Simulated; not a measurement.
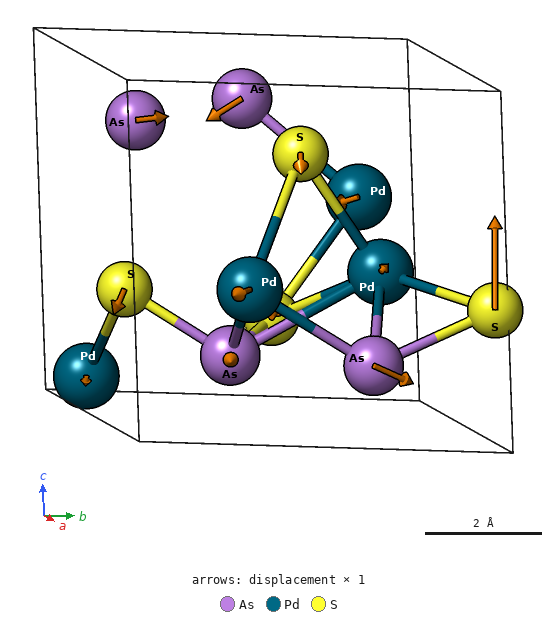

This is a relaxation of an amorphous cell of composition AsPdS (coarse preliminary run). The starting structure is drawn; orange arrows show the displacements (the part carried along by the change of the cell is left out), at their true length.

A ball-and-stick model of the cell of the calculation, seen slightly off an axis.

Case: atoms packed at random at 1.25 times the crystal's volume.

Level of theory: DFT PBE, scalar-relativistic, plane waves, PAW. Set-up: plane-wave cutoff 420 eV; k-point mesh 2 × 2 × 2; occupations gaussian; smearing width 0.1 eV; mesh shifted by (0.5, 0.5, 0.5); no spin polarisation; cell and atoms relaxed; force threshold 0.04 eV/Å; at most 70 steps.

**Atoms of which element are displaced furthest, and by how much?**

Sulfur: up to 1.67 Å, against 0.91 Å for arsenic.

**What did the optimiser do to the structure, and how much energy did it gain?**

An S atom moves most relative to the cell: 1.67 Å along +c. By element the largest moves are S 1.67 Å, As 0.91 Å, Pd 0.80 Å. The volume changes by −9.1 %, with a 6.540 → 6.181 Å (−5.5 %), b 6.719 → 6.528 Å (−2.9 %), c 6.288 → 6.753 Å (+7.4 %), α 93.8° → 84.9°, β 97.8° → 113.4°, γ 89.9° → 96.2°. Some distances before and after: Pd–S 2.479 → 4.369 Å, Pd–S 4.122 → 2.631 Å, As–S 4.523 → 3.120 Å, As–As 2.856 → 4.187 Å. New bonds form: As–S (2.77 → 2.29 Å), As–S (2.93 → 2.33 Å), Pd–S (4.12 → 2.63 Å). Bonds break: As–Pd (2.60 → 3.75 Å), As–S (2.23 → 3.48 Å), Pd–S (2.48 → 4.37 Å). Among the angles between lasting bonds that change: S–Pd–S 116.4° → 172.5°, S–Pd–S 94.7° → 148.0°, As–S–Pd 56.4° → 100.0°. Over 21 accepted moves (25 points after the start) the energy falls by 523 meV per atom. The largest force component goes from 2.1 to 0.031 eV/Å. Pressure: −4.26 GPa at the start and −0.01 GPa at the end. The line search rejected the trial steps at points 9, 20 of the run. The SCF was repeated twice at an unchanged geometry on a basis and grid sized afresh for the cell, which shifted the energy by 1.9 meV per atom at most. Cost: 3.8 min on 2 threads of Arm Neoverse V2, on a shared host, peak memory 0.69 GiB.

Limits of the set-up: the periodic images lie only 6.3 Å apart, so the values are limited by the cell's size.
